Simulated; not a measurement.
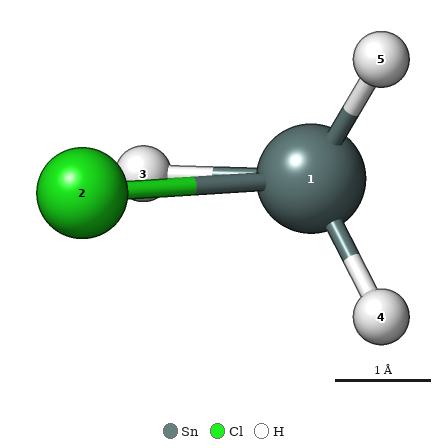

*The starting structure (ball-and-stick view, seen on its broad side; atoms are numbered from 1 in the order of the input). Sticks mark near contacts.*

Molecular dynamics of SnH₃Cl (part 1 of 5)

SnH₃Cl, computed with RKS PBE0/def2-SVP.

It belongs to a series of runs on one base structure; here: dynamics from the highest image of the converged band. Figures and captions count atoms from 1; the log counts them from 0 in places.

Input:
```yaml
crystal:
  periodic: [false, false, false]
  atoms:
    - { symbol: Sn, position_ang: [0.248425, -1.0e-06, -0.445101] }
    - { symbol: Cl, position_ang: [1.313646, -1.0e-06, 2.009332] }
    - { symbol: H, position_ang: [1.847012, 1.0e-06, 0.403821] }
    - { symbol: H, position_ang: [-0.808241, 1.366713, -0.349828] }
    - { symbol: H, position_ang: [-0.808242, -1.366713, -0.349826] }
basis:
  gaussian: { orbitals: def2-SVP }
hamiltonian:
  xc: pbe0
md:
  timestep: 0.5
  n_steps: 200
  ensemble: nve
  temperature: 300.0
  initial_velocities: maxwell_boltzmann
  seed: 2620
```

Command:
```bash
dft run input.yaml --threads 1 --pin off --max-ram 2048MiB --backend cpu --events-out ev --progress --plain --runs-dir out
```

Log:
```
Engine: dft, aarch64-unknown-linux-gnu
Functional definition: PBE0
  parameter a = 0.25
  parameter kappa = 0.804
  parameter beta = 0.06672455060314922
  exchange = (1 - a)*pbe_x(kappa = kappa, mu = beta*pi^2/3) + a*exact_x
  correlation = pbe_c(beta = beta)
708 factors; integrals over basis functions are off by at most 2.8e-4 eV
mean field evaluation 1: about -18392.7767 eV, gradient 1.3e1 eV
mean field evaluation 2: about -18391.8974 eV, gradient 2.1e1 eV
mean field evaluation 4: about -18393.3415 eV, gradient 6.7e-1 eV
mean field evaluation 8: about -18393.3420 eV, gradient 5.6e-3 eV
mean field -18393.34201086 eV, -675.9428514441 hartree, gradient 8.2e-5 eV, S^2 0.000000; 0 other end points of the search recorded, 0 dependent functions left out
the calculation of the forces begins
reference -18393.34203577 eV, -675.9428523595 hartree; 21, 21 occupied and 38, 38 virtual orbitals, 708 factors
md step     0: t =     0.00 fs  T =   300.0 K  F+E_penalty+E_count = -18393.34201086 eV  E_kin = 0.116334 eV  conserved = -18393.22567686 eV  (24 SCF iters)
these checks for a lower state are left out or cut short: starts, cluster_reference, orbital_swaps, neighbouring_geometries, increment
708 factors; integrals over basis functions are off by at most 2.8e-4 eV
mean field evaluation 16: about -18393.3411 eV, gradient 4.0e-1 eV
mean field -18393.34143265 eV, -675.9428301951 hartree, gradient 2.5e-5 eV, S^2 0.000000; 0 other end points of the search recorded, 0 dependent functions left out
the calculation of the forces begins
reference -18393.34145756 eV, -675.9428311107 hartree; 21, 21 occupied and 38, 38 virtual orbitals, 708 factors
md step     1: t =     0.50 fs  T =   298.5 K  F+E_penalty+E_count = -18393.34143265 eV  E_kin = 0.115756 eV  conserved = -18393.22567633 eV  (22 SCF iters)
[... from here on the SCF iterations and repeated set-up lines of each step are left out, up to the last step ...]
md step     2: t =     1.00 fs  T =   294.5 K  F+E_penalty+E_count = -18393.33985935 eV  E_kin = 0.114187 eV  conserved = -18393.22567257 eV  (22 SCF iters)
md step     3: t =     1.50 fs  T =   288.0 K  F+E_penalty+E_count = -18393.33735295 eV  E_kin = 0.111687 eV  conserved = -18393.22566630 eV  (22 SCF iters)
md step     4: t =     2.00 fs  T =   279.4 K  F+E_penalty+E_count = -18393.33401572 eV  E_kin = 0.108358 eV  conserved = -18393.22565792 eV  (22 SCF iters)
md step     5: t =     2.50 fs  T =   269.1 K  F+E_penalty+E_count = -18393.32998259 eV  E_kin = 0.104334 eV  conserved = -18393.22564828 eV  (22 SCF iters)
md step     6: t =     3.00 fs  T =   257.3 K  F+E_penalty+E_count = -18393.32540997 eV  E_kin = 0.099772 eV  conserved = -18393.22563798 eV  (22 SCF iters)
md step     7: t =     3.50 fs  T =   244.6 K  F+E_penalty+E_count = -18393.32046444 eV  E_kin = 0.094837 eV  conserved = -18393.22562772 eV  (22 SCF iters)
md step     8: t =     4.00 fs  T =   231.3 K  F+E_penalty+E_count = -18393.31531117 eV  E_kin = 0.089693 eV  conserved = -18393.22561824 eV  (23 SCF iters)
md step     9: t =     4.50 fs  T =   217.9 K  F+E_penalty+E_count = -18393.31010282 eV  E_kin = 0.084493 eV  conserved = -18393.22561008 eV  (23 SCF iters)
md step    10: t =     5.00 fs  T =   204.7 K  F+E_penalty+E_count = -18393.30497091 eV  E_kin = 0.079367 eV  conserved = -18393.22560386 eV  (23 SCF iters)
md step    11: t =     5.50 fs  T =   191.9 K  F+E_penalty+E_count = -18393.30001797 eV  E_kin = 0.074419 eV  conserved = -18393.22559944 eV  (23 SCF iters)
md step    12: t =     6.00 fs  T =   179.8 K  F+E_penalty+E_count = -18393.29531457 eV  E_kin = 0.069717 eV  conserved = -18393.22559712 eV  (23 SCF iters)
md step    13: t =     6.50 fs  T =   168.4 K  F+E_penalty+E_count = -18393.29089701 eV  E_kin = 0.065300 eV  conserved = -18393.22559682 eV  (23 SCF iters)
md step    14: t =     7.00 fs  T =   157.7 K  F+E_penalty+E_count = -18393.28676891 eV  E_kin = 0.061171 eV  conserved = -18393.22559828 eV  (23 SCF iters)
md step    15: t =     7.50 fs  T =   147.8 K  F+E_penalty+E_count = -18393.28290530 eV  E_kin = 0.057304 eV  conserved = -18393.22560111 eV  (23 SCF iters)
md step    16: t =     8.00 fs  T =   138.4 K  F+E_penalty+E_count = -18393.27925893 eV  E_kin = 0.053654 eV  conserved = -18393.22560481 eV  (22 SCF iters)
md step    17: t =     8.50 fs  T =   129.4 K  F+E_penalty+E_count = -18393.27576859 eV  E_kin = 0.050160 eV  conserved = -18393.22560880 eV  (23 SCF iters)
md step    18: t =     9.00 fs  T =   120.6 K  F+E_penalty+E_count = -18393.27236859 eV  E_kin = 0.046756 eV  conserved = -18393.22561255 eV  (23 SCF iters)
md step    19: t =     9.50 fs  T =   111.9 K  F+E_penalty+E_count = -18393.26899831 eV  E_kin = 0.043383 eV  conserved = -18393.22561530 eV  (22 SCF iters)
md step    20: t =    10.00 fs  T =   103.1 K  F+E_penalty+E_count = -18393.26561218 eV  E_kin = 0.039996 eV  conserved = -18393.22561662 eV  (23 SCF iters)
md step    21: t =    10.50 fs  T =    94.3 K  F+E_penalty+E_count = -18393.26218743 eV  E_kin = 0.036571 eV  conserved = -18393.22561619 eV  (23 SCF iters)
md step    22: t =    11.00 fs  T =    85.4 K  F+E_penalty+E_count = -18393.25872992 eV  E_kin = 0.033116 eV  conserved = -18393.22561376 eV  (23 SCF iters)
md step    23: t =    11.50 fs  T =    76.5 K  F+E_penalty+E_count = -18393.25527714 eV  E_kin = 0.029668 eV  conserved = -18393.22560940 eV  (23 SCF iters)
md step    24: t =    12.00 fs  T =    67.8 K  F+E_penalty+E_count = -18393.25189741 eV  E_kin = 0.026294 eV  conserved = -18393.22560335 eV  (23 SCF iters)
md step    25: t =    12.50 fs  T =    59.5 K  F+E_penalty+E_count = -18393.24868568 eV  E_kin = 0.023090 eV  conserved = -18393.22559617 eV  (22 SCF iters)
md step    26: t =    13.00 fs  T =    52.0 K  F+E_penalty+E_count = -18393.24575549 eV  E_kin = 0.020167 eV  conserved = -18393.22558848 eV  (22 SCF iters)
md step    27: t =    13.50 fs  T =    45.5 K  F+E_penalty+E_count = -18393.24322871 eV  E_kin = 0.017648 eV  conserved = -18393.22558103 eV  (22 SCF iters)
md step    28: t =    14.00 fs  T =    40.4 K  F+E_penalty+E_count = -18393.24122333 eV  E_kin = 0.015649 eV  conserved = -18393.22557461 eV  (22 SCF iters)
md step    29: t =    14.50 fs  T =    36.8 K  F+E_penalty+E_count = -18393.23984131 eV  E_kin = 0.014271 eV  conserved = -18393.22556989 eV  (22 SCF iters)
md step    30: t =    15.00 fs  T =    35.0 K  F+E_penalty+E_count = -18393.23915759 eV  E_kin = 0.013590 eV  conserved = -18393.22556739 eV  (22 SCF iters)
md step    31: t =    15.50 fs  T =    35.2 K  F+E_penalty+E_count = -18393.23921194 eV  E_kin = 0.013645 eV  conserved = -18393.22556740 eV  (22 SCF iters)
md step    32: t =    16.00 fs  T =    37.2 K  F+E_penalty+E_count = -18393.24000448 eV  E_kin = 0.014435 eV  conserved = -18393.22556993 eV  (21 SCF iters)
md step    33: t =    16.50 fs  T =    41.1 K  F+E_penalty+E_count = -18393.24149507 eV  E_kin = 0.015921 eV  conserved = -18393.22557450 eV  (22 SCF iters)
md step    34: t =    17.00 fs  T =    46.5 K  F+E_penalty+E_count = -18393.24360823 eV  E_kin = 0.018027 eV  conserved = -18393.22558111 eV  (22 SCF iters)
md step    35: t =    17.50 fs  T =    53.3 K  F+E_penalty+E_count = -18393.24623890 eV  E_kin = 0.020650 eV  conserved = -18393.22558893 eV  (21 SCF iters)
md step    36: t =    18.00 fs  T =    61.0 K  F+E_penalty+E_count = -18393.24926317 eV  E_kin = 0.023666 eV  conserved = -18393.22559725 eV  (21 SCF iters)
md step    37: t =    18.50 fs  T =    69.5 K  F+E_penalty+E_count = -18393.25254891 eV  E_kin = 0.026944 eV  conserved = -18393.22560540 eV  (22 SCF iters)
md step    38: t =    19.00 fs  T =    78.3 K  F+E_penalty+E_count = -18393.25596656 eV  E_kin = 0.030354 eV  conserved = -18393.22561278 eV  (22 SCF iters)
md step    39: t =    19.50 fs  T =    87.1 K  F+E_penalty+E_count = -18393.25939886 eV  E_kin = 0.033780 eV  conserved = -18393.22561918 eV  (23 SCF iters)
md step    40: t =    20.00 fs  T =    95.7 K  F+E_penalty+E_count = -18393.26274735 eV  E_kin = 0.037124 eV  conserved = -18393.22562380 eV  (23 SCF iters)
md step    41: t =    20.50 fs  T =   104.0 K  F+E_penalty+E_count = -18393.26593875 eV  E_kin = 0.040312 eV  conserved = -18393.22562675 eV  (23 SCF iters)
md step    42: t =    21.00 fs  T =   111.7 K  F+E_penalty+E_count = -18393.26892624 eV  E_kin = 0.043298 eV  conserved = -18393.22562805 eV  (23 SCF iters)
md step    43: t =    21.50 fs  T =   118.8 K  F+E_penalty+E_count = -18393.27168935 eV  E_kin = 0.046061 eV  conserved = -18393.22562786 eV  (23 SCF iters)
md step    44: t =    22.00 fs  T =   125.3 K  F+E_penalty+E_count = -18393.27423147 eV  E_kin = 0.048605 eV  conserved = -18393.22562643 eV  (23 SCF iters)
md step    45: t =    22.50 fs  T =   131.4 K  F+E_penalty+E_count = -18393.27657568 eV  E_kin = 0.050952 eV  conserved = -18393.22562410 eV  (23 SCF iters)
md step    46: t =    23.00 fs  T =   137.0 K  F+E_penalty+E_count = -18393.27875948 eV  E_kin = 0.053138 eV  conserved = -18393.22562123 eV  (23 SCF iters)
md step    47: t =    23.50 fs  T =   142.4 K  F+E_penalty+E_count = -18393.28082901 eV  E_kin = 0.055211 eV  conserved = -18393.22561817 eV  (22 SCF iters)
md step    48: t =    24.00 fs  T =   147.6 K  F+E_penalty+E_count = -18393.28283334 eV  E_kin = 0.057218 eV  conserved = -18393.22561522 eV  (21 SCF iters)
md step    49: t =    24.50 fs  T =   152.7 K  F+E_penalty+E_count = -18393.28481935 eV  E_kin = 0.059207 eV  conserved = -18393.22561266 eV  (22 SCF iters)
md step    50: t =    25.00 fs  T =   157.9 K  F+E_penalty+E_count = -18393.28682764 eV  E_kin = 0.061217 eV  conserved = -18393.22561065 eV  (22 SCF iters)
md step    51: t =    25.50 fs  T =   163.2 K  F+E_penalty+E_count = -18393.28888969 eV  E_kin = 0.063280 eV  conserved = -18393.22560926 eV  (22 SCF iters)
md step    52: t =    26.00 fs  T =   168.7 K  F+E_penalty+E_count = -18393.29102646 eV  E_kin = 0.065418 eV  conserved = -18393.22560828 eV  (22 SCF iters)
md step    53: t =    26.50 fs  T =   174.4 K  F+E_penalty+E_count = -18393.29324941 eV  E_kin = 0.067641 eV  conserved = -18393.22560803 eV  (22 SCF iters)
md step    54: t =    27.00 fs  T =   180.4 K  F+E_penalty+E_count = -18393.29556097 eV  E_kin = 0.069953 eV  conserved = -18393.22560801 eV  (22 SCF iters)
md step    55: t =    27.50 fs  T =   186.6 K  F+E_penalty+E_count = -18393.29795860 eV  E_kin = 0.072351 eV  conserved = -18393.22560809 eV  (22 SCF iters)
md step    56: t =    28.00 fs  T =   193.0 K  F+E_penalty+E_count = -18393.30043817 eV  E_kin = 0.074830 eV  conserved = -18393.22560796 eV  (21 SCF iters)
md step    57: t =    28.50 fs  T =   199.6 K  F+E_penalty+E_count = -18393.30299837 eV  E_kin = 0.077391 eV  conserved = -18393.22560737 eV  (21 SCF iters)
md step    58: t =    29.00 fs  T =   206.4 K  F+E_penalty+E_count = -18393.30564480 eV  E_kin = 0.080039 eV  conserved = -18393.22560609 eV  (21 SCF iters)
md step    59: t =    29.50 fs  T =   213.5 K  F+E_penalty+E_count = -18393.30839356 eV  E_kin = 0.082790 eV  conserved = -18393.22560390 eV  (22 SCF iters)
md step    60: t =    30.00 fs  T =   220.9 K  F+E_penalty+E_count = -18393.31127416 eV  E_kin = 0.085673 eV  conserved = -18393.22560084 eV  (22 SCF iters)
md step    61: t =    30.50 fs  T =   228.8 K  F+E_penalty+E_count = -18393.31433083 eV  E_kin = 0.088734 eV  conserved = -18393.22559703 eV  (22 SCF iters)
md step    62: t =    31.00 fs  T =   237.3 K  F+E_penalty+E_count = -18393.31762237 eV  E_kin = 0.092030 eV  conserved = -18393.22559213 eV  (22 SCF iters)
md step    63: t =    31.50 fs  T =   246.6 K  F+E_penalty+E_count = -18393.32122273 eV  E_kin = 0.095636 eV  conserved = -18393.22558644 eV  (23 SCF iters)
md step    64: t =    32.00 fs  T =   256.9 K  F+E_penalty+E_count = -18393.32521914 eV  E_kin = 0.099639 eV  conserved = -18393.22558003 eV  (22 SCF iters)
md step    65: t =    32.50 fs  T =   268.5 K  F+E_penalty+E_count = -18393.32971126 eV  E_kin = 0.104138 eV  conserved = -18393.22557297 eV  (23 SCF iters)
md step    66: t =    33.00 fs  T =   281.7 K  F+E_penalty+E_count = -18393.33481064 eV  E_kin = 0.109245 eV  conserved = -18393.22556538 eV  (23 SCF iters)
md step    67: t =    33.50 fs  T =   296.8 K  F+E_penalty+E_count = -18393.34064027 eV  E_kin = 0.115083 eV  conserved = -18393.22555717 eV  (23 SCF iters)
md step    68: t =    34.00 fs  T =   314.1 K  F+E_penalty+E_count = -18393.34733518 eV  E_kin = 0.121787 eV  conserved = -18393.22554849 eV  (23 SCF iters)
md step    69: t =    34.50 fs  T =   334.0 K  F+E_penalty+E_count = -18393.35504175 eV  E_kin = 0.129502 eV  conserved = -18393.22553958 eV  (26 SCF iters)
md step    70: t =    35.00 fs  T =   356.9 K  F+E_penalty+E_count = -18393.36391511 eV  E_kin = 0.138384 eV  conserved = -18393.22553106 eV  (26 SCF iters)
md step    71: t =    35.50 fs  T =   383.2 K  F+E_penalty+E_count = -18393.37411168 eV  E_kin = 0.148588 eV  conserved = -18393.22552403 eV  (26 SCF iters)
md step    72: t =    36.00 fs  T =   413.3 K  F+E_penalty+E_count = -18393.38577395 eV  E_kin = 0.160253 eV  conserved = -18393.22552053 eV  (26 SCF iters)
md step    73: t =    36.50 fs  T =   447.4 K  F+E_penalty+E_count = -18393.39900303 eV  E_kin = 0.173479 eV  conserved = -18393.22552379 eV  (26 SCF iters)
md step    74: t =    37.00 fs  T =   485.5 K  F+E_penalty+E_count = -18393.41381477 eV  E_kin = 0.188276 eV  conserved = -18393.22553861 eV  (26 SCF iters)
md step    75: t =    37.50 fs  T =   527.4 K  F+E_penalty+E_count = -18393.43007483 eV  E_kin = 0.204504 eV  conserved = -18393.22557095 eV  (26 SCF iters)
md step    76: t =    38.00 fs  T =   571.9 K  F+E_penalty+E_count = -18393.44741473 eV  E_kin = 0.221786 eV  conserved = -18393.22562864 eV  (26 SCF iters)
md step    77: t =    38.50 fs  T =   617.4 K  F+E_penalty+E_count = -18393.46513254 eV  E_kin = 0.239414 eV  conserved = -18393.22571854 eV  (26 SCF iters)
md step    78: t =    39.00 fs  T =   660.8 K  F+E_penalty+E_count = -18393.48210827 eV  E_kin = 0.256264 eV  conserved = -18393.22584411 eV  (26 SCF iters)
md step    79: t =    39.50 fs  T =   698.3 K  F+E_penalty+E_count = -18393.49678094 eV  E_kin = 0.270783 eV  conserved = -18393.22599795 eV  (24 SCF iters)
md step    80: t =    40.00 fs  T =   725.0 K  F+E_penalty+E_count = -18393.50728240 eV  E_kin = 0.281127 eV  conserved = -18393.22615514 eV  (25 SCF iters)
md step    81: t =    40.50 fs  T =   736.4 K  F+E_penalty+E_count = -18393.51183656 eV  E_kin = 0.285571 eV  conserved = -18393.22626567 eV  (25 SCF iters)
md step    82: t =    41.00 fs  T =   730.4 K  F+E_penalty+E_count = -18393.50950055 eV  E_kin = 0.283240 eV  conserved = -18393.22626092 eV  (23 SCF iters)
md step    83: t =    41.50 fs  T =   709.3 K  F+E_penalty+E_count = -18393.50113446 eV  E_kin = 0.275053 eV  conserved = -18393.22608128 eV  (24 SCF iters)
md step    84: t =    42.00 fs  T =   681.9 K  F+E_penalty+E_count = -18393.49017010 eV  E_kin = 0.264443 eV  conserved = -18393.22572738 eV  (25 SCF iters)
md step    85: t =    42.50 fs  T =   663.1 K  F+E_penalty+E_count = -18393.48245538 eV  E_kin = 0.257151 eV  conserved = -18393.22530392 eV  (24 SCF iters)
md step    86: t =    43.00 fs  T =   669.4 K  F+E_penalty+E_count = -18393.48459687 eV  E_kin = 0.259593 eV  conserved = -18393.22500391 eV  (24 SCF iters)
md step    87: t =    43.50 fs  T =   712.0 K  F+E_penalty+E_count = -18393.50110595 eV  E_kin = 0.276099 eV  conserved = -18393.22500699 eV  (25 SCF iters)
md step    88: t =    44.00 fs  T =   790.3 K  F+E_penalty+E_count = -18393.53183455 eV  E_kin = 0.306481 eV  conserved = -18393.22535306 eV  (24 SCF iters)
md step    89: t =    44.50 fs  T =   891.1 K  F+E_penalty+E_count = -18393.57146147 eV  E_kin = 0.345555 eV  conserved = -18393.22590603 eV  (24 SCF iters)
md step    90: t =    45.00 fs  T =   993.0 K  F+E_penalty+E_count = -18393.61152072 eV  E_kin = 0.385078 eV  conserved = -18393.22644312 eV  (24 SCF iters)
md step    91: t =    45.50 fs  T =  1075.2 K  F+E_penalty+E_count = -18393.64370883 eV  E_kin = 0.416923 eV  conserved = -18393.22678592 eV  (24 SCF iters)
md step    92: t =    46.00 fs  T =  1123.6 K  F+E_penalty+E_count = -18393.66259457 eV  E_kin = 0.435725 eV  conserved = -18393.22686997 eV  (24 SCF iters)
md step    93: t =    46.50 fs  T =  1134.5 K  F+E_penalty+E_count = -18393.66667987 eV  E_kin = 0.439949 eV  conserved = -18393.22673088 eV  (24 SCF iters)
md step    94: t =    47.00 fs  T =  1112.8 K  F+E_penalty+E_count = -18393.65795470 eV  E_kin = 0.431504 eV  conserved = -18393.22645088 eV  (24 SCF iters)
md step    95: t =    47.50 fs  T =  1069.1 K  F+E_penalty+E_count = -18393.64069592 eV  E_kin = 0.414583 eV  conserved = -18393.22611275 eV  (25 SCF iters)
md step    96: t =    48.00 fs  T =  1017.1 K  F+E_penalty+E_count = -18393.62019463 eV  E_kin = 0.394416 eV  conserved = -18393.22577878 eV  (24 SCF iters)
md step    97: t =    48.50 fs  T =   970.3 K  F+E_penalty+E_count = -18393.60175786 eV  E_kin = 0.376269 eV  conserved = -18393.22548887 eV  (24 SCF iters)
md step    98: t =    49.00 fs  T =   940.7 K  F+E_penalty+E_count = -18393.59004070 eV  E_kin = 0.364773 eV  conserved = -18393.22526768 eV  (24 SCF iters)
md step    99: t =    49.50 fs  T =   937.3 K  F+E_penalty+E_count = -18393.58861509 eV  E_kin = 0.363481 eV  conserved = -18393.22513369 eV  (24 SCF iters)
md step   100: t =    50.00 fs  T =   965.9 K  F+E_penalty+E_count = -18393.59964746 eV  E_kin = 0.374541 eV  conserved = -18393.22510599 eV  (23 SCF iters)
md step   101: t =    50.50 fs  T =  1027.3 K  F+E_penalty+E_count = -18393.62359048 eV  E_kin = 0.398385 eV  conserved = -18393.22520588 eV  (24 SCF iters)
md step   102: t =    51.00 fs  T =  1117.7 K  F+E_penalty+E_count = -18393.65886593 eV  E_kin = 0.433414 eV  conserved = -18393.22545196 eV  (22 SCF iters)
md step   103: t =    51.50 fs  T =  1226.9 K  F+E_penalty+E_count = -18393.70161805 eV  E_kin = 0.475771 eV  conserved = -18393.22584680 eV  (23 SCF iters)
md step   104: t =    52.00 fs  T =  1339.4 K  F+E_penalty+E_count = -18393.74574298 eV  E_kin = 0.519388 eV  conserved = -18393.22635473 eV  (23 SCF iters)
md step   105: t =    52.50 fs  T =  1435.5 K  F+E_penalty+E_count = -18393.78352323 eV  E_kin = 0.556647 eV  conserved = -18393.22687613 eV  (23 SCF iters)
md step   106: t =    53.00 fs  T =  1495.7 K  F+E_penalty+E_count = -18393.80722988 eV  E_kin = 0.579995 eV  conserved = -18393.22723451 eV  (25 SCF iters)
md step   107: t =    53.50 fs  T =  1507.6 K  F+E_penalty+E_count = -18393.81181891 eV  E_kin = 0.584606 eV  conserved = -18393.22721268 eV  (24 SCF iters)
md step   108: t =    54.00 fs  T =  1473.6 K  F+E_penalty+E_count = -18393.79809947 eV  E_kin = 0.571429 eV  conserved = -18393.22667073 eV  (24 SCF iters)
md step   109: t =    54.50 fs  T =  1415.4 K  F+E_penalty+E_count = -18393.77457665 eV  E_kin = 0.548854 eV  conserved = -18393.22572223 eV  (24 SCF iters)
md step   110: t =    55.00 fs  T =  1368.5 K  F+E_penalty+E_count = -18393.75550310 eV  E_kin = 0.530694 eV  conserved = -18393.22480949 eV  (23 SCF iters)
md step   111: t =    55.50 fs  T =  1366.3 K  F+E_penalty+E_count = -18393.75431829 eV  E_kin = 0.529836 eV  conserved = -18393.22448266 eV  (23 SCF iters)
md step   112: t =    56.00 fs  T =  1420.4 K  F+E_penalty+E_count = -18393.77577958 eV  E_kin = 0.550806 eV  conserved = -18393.22497323 eV  (23 SCF iters)
md step   113: t =    56.50 fs  T =  1513.1 K  F+E_penalty+E_count = -18393.81272459 eV  E_kin = 0.586738 eV  conserved = -18393.22598632 eV  (23 SCF iters)
md step   114: t =    57.00 fs  T =  1607.4 K  F+E_penalty+E_count = -18393.85027122 eV  E_kin = 0.623313 eV  conserved = -18393.22695808 eV  (24 SCF iters)
md step   115: t =    57.50 fs  T =  1667.1 K  F+E_penalty+E_count = -18393.87393716 eV  E_kin = 0.646460 eV  conserved = -18393.22747764 eV  (24 SCF iters)
```

The PBE0/def2-SVP dynamics run behind this (5 atoms in its input) needed 9.8 min (wall time) on one thread of Arm Neoverse N1, with a peak memory of 0.11 GiB. The host was shared, and the program was a development build.
